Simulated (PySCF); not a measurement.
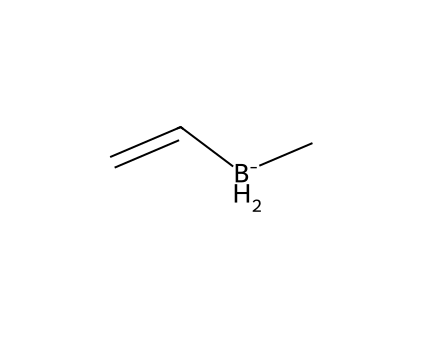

Figure drawn from computed geometries.

State: charge −1, singlet.

Give its SMILES.

Answer. C=C[BH2-]C

What is the molecular formula?

Answer. C3H8B, charge -1.

An optimisation with PBE0-D3(BJ)/def2-SVP gave a structure of which point group?

Answer. C1. Other conformers may differ.

Time and hardware: the PBE0-D3(BJ)/def2-SVP geometry optimisation behind this (12 atoms in its input) took 47 s of wall time on one thread (processor not recorded).
